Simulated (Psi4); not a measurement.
Energy and gradient calculation, with input and output: GeH$_{2}$BrF

GeH$_{2}$BrF, SMILES [F][GeH2][Br], computed with wB97X-D/def2-TZVP, RKS (Psi4 1.11).

The geometry comes from this level: PBE0-D4/def2-TZVP.

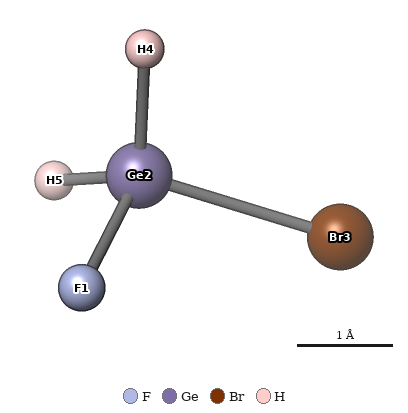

The structure as given in the input (ball-and-stick view, seen at a tilt; atoms are numbered from 1 in the order of the input). Sticks mark near contacts.

Input (calc.inp)
```
memory 1.6 GB

molecule system {
  F     -1.404200    -0.636400     0.708300
  Ge    -0.067600     0.121600    -0.088700
  Br     1.786000    -1.117800     0.415200
  H      0.076200     1.519100     0.514700
  H     -0.340400     0.039900    -1.590900
  symmetry c1
}

set basis def2-TZVP
set reference rks
set scf_type df

energy_value = gradient("wb97x-d")
```

Run on 1 thread of Intel Xeon @ 2.60GHz (Ice Lake), 24 GiB of memory available, shared host.

Command:
```bash
psi4 -i calc.inp -o calc.out -n 1
```

What the program printed
```
Psi4 1.11 release

gradient() will perform analytic gradient computation.

   => Loading Basis Set <=

    Name: DEF2-TZVP
    Role: ORBITAL
    Keyword: BASIS

   => WB97X-D: Empirical Dispersion <=

    Chai and Head-Gordon Dispersion Correction

        s6 =       1.000000

         ---------------------------------------------------------
                                   SCF
                              RKS Reference
                        1 Threads,   1525 MiB Core
         ---------------------------------------------------------

  ==> Geometry <==

    Molecular point group: c1
    Full point group: C1

    Geometry (in Angstrom), charge = 0, multiplicity = 1:

       Center              X                  Y                   Z               Mass
    ------------   -----------------  -----------------  -----------------  -----------------
         F           -2.031206135839    -0.120186914299     0.486377417232    18.998403162730
         GE          -0.694606135839     0.637813085701    -0.310622582768    73.921177761000
         BR           1.158993864161    -0.601586914299     0.193277417232    78.918337600000
         H           -0.550806135839     2.035313085701     0.292777417232     1.007825032230
         H           -0.967406135839     0.556113085701    -1.812822582768     1.007825032230

  Running in c1 symmetry.

  Rotational constants: A =      0.40309  B =      0.06379  C =      0.05633 [cm^-1]
  Rotational constants: A =  12084.46964  B =   1912.30986  C =   1688.82460 [MHz]
  Nuclear repulsion =  436.528656940580106

  Charge       = 0
  Multiplicity = 1
  Electrons    = 78
  Nalpha       = 39
  Nbeta        = 39

  ==> Algorithm <==

  SCF Algorithm Type is DF.
  DIIS enabled.
  MOM disabled.
  Fractional occupation disabled.
  Guess Type is SAD.
  Energy threshold   = 1.00e-08
  Density threshold  = 1.00e-08
  Integral threshold = 1.00e-12

  ==> Primary Basis <==

  Basis Set: DEF2-TZVP
    Blend: DEF2-TZVP
    Number of shells: 51
    Number of basis functions: 139
    Number of Cartesian functions: 158
    Spherical Harmonics?: true
    Max angular momentum: 3

  ==> DFT Potential <==

   => LibXC <=

    Version 7.1.2

   => Composite Functional: WB97X-D <=

    wB97X-D Hyb-GGA Exchange-Correlation Functional

    Deriv               =              1
    GGA                 =           TRUE
    Meta                =          FALSE

    Exchange Hybrid     =           TRUE
    MP2 Hybrid          =          FALSE

   => Exchange-Correlation Functionals <=

    1.0000   wB97X-D range-separated functional

   => Exact (HF) Exchange <=

    0.7780            HF,LR [omega = 0.2000]
    0.2220               HF

   => LibXC Density Thresholds  <==

    XC_HYB_GGA_XC_WB97X_D:  1.00E-14

   => Molecular Quadrature <=

    Radial Scheme          =       TREUTLER
    Pruning Scheme         =           NONE
    Nuclear Scheme         =       TREUTLER

    Blocking Scheme        =         OCTREE
    BS radius alpha        =              1
    Pruning alpha          =              1
    Radial Points          =             75
    Spherical Points       =            302
    Total Points           =         107443
    Total Blocks           =            863
    Max Points             =            256
    Max Functions          =            136
    Weights Tolerance      =       1.00E-15

   => Loading Basis Set <=

    Name: (DEF2-TZVP AUX)
    Role: JKFIT
    Keyword: DF_BASIS_SCF

  ==> Integral Setup <==

  DFHelper Memory: AOs need 0.274 GiB; user supplied 0.806 GiB.
  SCF_SUBTYPE=INCORE selected. In-core MEM_DF algorithm will be used.
  Using in-core AOs.

  ==> MemDFJK: Density-Fitted J/K Matrices <==

    J tasked:                   Yes
    K tasked:                   Yes
    wK tasked:                  Yes
    Omega:                2.000E-01
    Memory [MiB]:               825
    Algorithm:                 Core
    Schwarz Cutoff:           1E-12
    Mask sparsity (%):       4.4097
    Fitting Condition:        1E-10

   => Auxiliary Basis Set <=

  Basis Set: (DEF2-TZVP AUX)
    Blend: DEF2-UNIVERSAL-JKFIT
    Number of shells: 157
    Number of basis functions: 645
    Number of Cartesian functions: 875
    Spherical Harmonics?: true
    Max angular momentum: 5

  Cached 100.0% of DFT collocation blocks in 0.311 [GiB].

  Minimum eigenvalue in the overlap matrix is 6.9287690343E-03.
  Reciprocal condition number of the overlap matrix is 1.4908869453E-03.
    Using symmetric orthogonalization.

  ==> Pre-Iterations <==

  SCF Guess: Superposition of Atomic Densities via on-the-fly atomic UHF (no occupation information).

   -------------------------
    Irrep   Nso     Nmo
   -------------------------
     A        139     139
   -------------------------
    Total     139     139
   -------------------------

  ==> Iterations <==

                           Total Energy        Delta E     RMS |[F,P]|

   @DF-RKS iter SAD: -4747.44338072830305   -4.74744e+03   0.00000e+00
   @DF-RKS iter   1: -4750.82281960907130   -3.37944e+00   2.35223e-02 DIIS/ADIIS
   @DF-RKS iter   2: -4749.80132954606688    1.02149e+00   3.35650e-02 DIIS/ADIIS
   @DF-RKS iter   3: -4752.40922969720759   -2.60790e+00   2.37157e-03 DIIS/ADIIS
   @DF-RKS iter   4: -4752.42064589924212   -1.14162e-02   1.02488e-03 DIIS/ADIIS
   @DF-RKS iter   5: -4752.42394522779250   -3.29933e-03   1.83656e-04 DIIS/ADIIS
   @DF-RKS iter   6: -4752.42413282909729   -1.87601e-04   5.08645e-05 DIIS
   @DF-RKS iter   7: -4752.42415320944474   -2.03803e-05   1.03017e-05 DIIS
   @DF-RKS iter   8: -4752.42415480894215   -1.59950e-06   3.10410e-06 DIIS
   @DF-RKS iter   9: -4752.42415498241917   -1.73477e-07   6.28770e-07 DIIS
   @DF-RKS iter  10: -4752.42415498913397   -6.71480e-09   1.72008e-07 DIIS
   @DF-RKS iter  11: -4752.42415498975151   -6.17547e-10   2.28113e-08 DIIS
   @DF-RKS iter  12: -4752.42415498976970   -1.81899e-11   7.41070e-09 DIIS
  Energy and wave function converged.

  ==> Post-Iterations <==

   Electrons on quadrature grid:
      Ntotal   =   78.0000040410 ; deviation = 4.041e-06

    Orbital Energies [Eh]
    ---------------------

    Doubly Occupied:

       1A   -483.134673     2A   -399.060558     3A    -62.683645
       4A    -56.473903     5A    -56.471579     6A    -56.471421
       7A    -50.007766     8A    -44.506308     9A    -44.505601
      10A    -44.504622    11A    -24.788174    12A     -8.824210
      13A     -6.643468    14A     -6.635870    15A     -6.635368
      16A     -6.397071    17A     -4.563460    18A     -4.561585
      19A     -4.558149    20A     -2.747965    21A     -2.745817
      22A     -2.745395    23A     -2.739294    24A     -2.739286
      25A     -1.387863    26A     -1.375458    27A     -1.371836
      28A     -1.370823    29A     -1.370696    30A     -1.252006
      31A     -0.882327    32A     -0.672924    33A     -0.533020
      34A     -0.528088    35A     -0.518260    36A     -0.455839
      37A     -0.442356    38A     -0.395230    39A     -0.387015

    Virtual:

      40A      0.039952    41A      0.059586    42A      0.089259
      43A      0.136494    44A      0.220761    45A      0.243282
      46A      0.246875    47A      0.258130    48A      0.267825
      49A      0.280812    50A      0.324436    51A      0.325071
      52A      0.347077    53A      0.374362    54A      0.391263
      55A      0.465216    56A      0.465294    57A      0.484786
      58A      0.513881    59A      0.542052    60A      0.563320
      61A      0.588882    62A      0.589462    63A      0.708489
      64A      0.775927    65A      0.783714    66A      0.913669
      67A      0.931578    68A      0.971684    69A      1.004727
      70A      1.018830    71A      1.028559    72A      1.043592
      73A      1.092280    74A      1.128656    75A      1.147144
      76A      1.208605    77A      1.240655    78A      1.259866
      79A      1.328504    80A      1.427178    81A      1.429837
      82A      1.479957    83A      1.514181    84A      1.582763
      85A      1.604532    86A      1.609137    87A      1.624373
      88A      1.654516    89A      1.693184    90A      1.694521
      91A      1.731623    92A      1.843041    93A      1.877254
      94A      1.903752    95A      1.929281    96A      1.945876
      97A      2.063798    98A      2.084965    99A      2.159718
     100A      2.175452   101A      2.305834   102A      2.351342
     103A      2.455701   104A      2.475766   105A      2.550760
     106A      2.596421   107A      2.724620   108A      2.750852
     109A      2.752468   110A      2.852196   111A      2.920919
     112A      2.968417   113A      3.432354   114A      3.445121
     115A      3.574379   116A      4.054540   117A      4.086933
     118A      4.090933   119A      4.109392   120A      4.172742
     121A      4.187932   122A      4.370016   123A      4.682903
     124A      4.883609   125A      5.705490   126A      6.973592
     127A      6.974044   128A      6.975371   129A      6.975752
     130A      7.012154   131A      7.013179   132A      7.053336
     133A      7.547262   134A      8.392751   135A      8.398292
     136A      8.635364   137A      8.636966   138A      8.955893
     139A     57.008519

    Final Occupation by Irrep:
              A
    DOCC [    39 ]
    NA   [    39 ]
    NB   [    39 ]

  @DF-RKS Final Energy: -4752.42415498976970

   => Energetics <=

    Nuclear Repulsion Energy =            436.5286569405801060
    One-Electron Energy =               -7488.6024566290680013
    Two-Electron Energy =                2435.2174313093787532
    DFT Exchange-Correlation Energy =    -135.5664911973629501
    Empirical Dispersion Energy =          -0.0012954132979710
    VV10 Nonlocal Energy =                  0.0000000000000000
    Total Energy =                      -4752.4241549897697041

Computation Completed

Properties will be evaluated at   0.000000,   0.000000,   0.000000 [a0]

Properties computed using the SCF density matrix

 Multipole Moments:

 ------------------------------------------------------------------------------------
     Multipole            Electronic (a.u.)      Nuclear  (a.u.)        Total (a.u.)
 ------------------------------------------------------------------------------------

 L = 1.  Multiply by 2.5417464519 to convert [e a0] to [Debye]
 Dipole X            :          2.8949471           -2.7621722            0.1327748
 Dipole Y            :         -0.9489313            1.6331404            0.6842091
 Dipole Z            :          0.0937045           -0.6006711           -0.5069666
 Magnitude           :                                                    0.8618506

 ------------------------------------------------------------------------------------

	total time  =          9 seconds =       0.15 minutes

         ------------------------------------------------------------
                                   SCF GRAD
         ------------------------------------------------------------

  ==> Geometry <==

    Molecular point group: c1
    Full point group: C1

    Geometry (in Angstrom), charge = 0, multiplicity = 1:

       Center              X                  Y                   Z               Mass
    ------------   -----------------  -----------------  -----------------  -----------------
         F           -2.031206135839    -0.120186914299     0.486377417232    18.998403162730
         GE          -0.694606135839     0.637813085701    -0.310622582768    73.921177761000
         BR           1.158993864161    -0.601586914299     0.193277417232    78.918337600000
         H           -0.550806135839     2.035313085701     0.292777417232     1.007825032230
         H           -0.967406135839     0.556113085701    -1.812822582768     1.007825032230

  Nuclear repulsion =  436.528656940580106

  ==> Basis Set <==

  Basis Set: DEF2-TZVP
    Blend: DEF2-TZVP
    Number of shells: 51
    Number of basis functions: 139
    Number of Cartesian functions: 158
    Spherical Harmonics?: true
    Max angular momentum: 3

  ==> DFJKGrad: Density-Fitted SCF Gradients <==

    Gradient:                    1
    J tasked:                  Yes
    K tasked:                  Yes
    wK tasked:                 Yes
    Omega:               2.000E-01
    Integrals threads:           1
    Memory [MiB]:             1144
    Schwarz Cutoff:          1E-12
    Fitting Condition:       1E-10

   => Auxiliary Basis Set <=

  Basis Set: (DEF2-TZVP AUX)
    Blend: DEF2-UNIVERSAL-JKFIT
    Number of shells: 157
    Number of basis functions: 645
    Number of Cartesian functions: 875
    Spherical Harmonics?: true
    Max angular momentum: 5

  ==> DFT Potential <==

   => LibXC <=

    Version 7.1.2

   => Composite Functional: WB97X-D <=

    wB97X-D Hyb-GGA Exchange-Correlation Functional

    Deriv               =              1
    GGA                 =           TRUE
    Meta                =          FALSE

    Exchange Hybrid     =           TRUE
    MP2 Hybrid          =          FALSE

   => Exchange-Correlation Functionals <=

    1.0000   wB97X-D range-separated functional

   => Exact (HF) Exchange <=

    0.7780            HF,LR [omega = 0.2000]
    0.2220               HF

   => LibXC Density Thresholds  <==

    XC_HYB_GGA_XC_WB97X_D:  1.00E-14

   => Molecular Quadrature <=

    Radial Scheme          =       TREUTLER
    Pruning Scheme         =           NONE
    Nuclear Scheme         =       TREUTLER

    Blocking Scheme        =         OCTREE
    BS radius alpha        =              1
    Pruning alpha          =              1
    Radial Points          =             75
    Spherical Points       =            302
    Total Points           =         107443
    Total Blocks           =            863
    Max Points             =            256
    Max Functions          =            136
    Weights Tolerance      =       1.00E-15

  -Total Gradient:
     Atom            X                  Y                   Z
    ------   -----------------  -----------------  -----------------
       1        0.000802688604     0.000312176840    -0.000376544147
       2       -0.000895624526    -0.001369641520     0.001128839962
       3        0.000149782347    -0.000252837633     0.000147543441
       4        0.000145099792     0.000889704270     0.000625168235
       5       -0.000181693511    -0.000281817221    -0.001035706349

	total time  =          5 seconds =       0.08 minutes

    Psi4 run time: 0:00:14.33
```

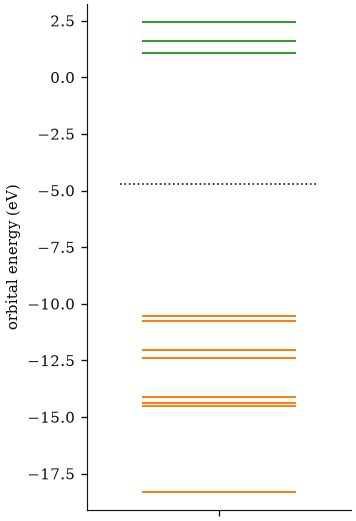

Orbital energies near the frontier; the dotted line parts filled from empty levels, and levels within 0.02 eV of each other stand side by side. Highest filled −10.53 eV, lowest empty 1.09 eV, 11.62 eV apart.

Key numbers

```csv
quantity,value
outcome,converged
total energy,−4752.424155 hartree
dispersion energy,−0.001295 hartree
basis functions,139
largest force,0.102 eV/Å
HOMO,−10.53 eV
LUMO,1.09 eV
dipole moment,2.19 D
wall time,16 s
peak memory,0.84 GiB
```
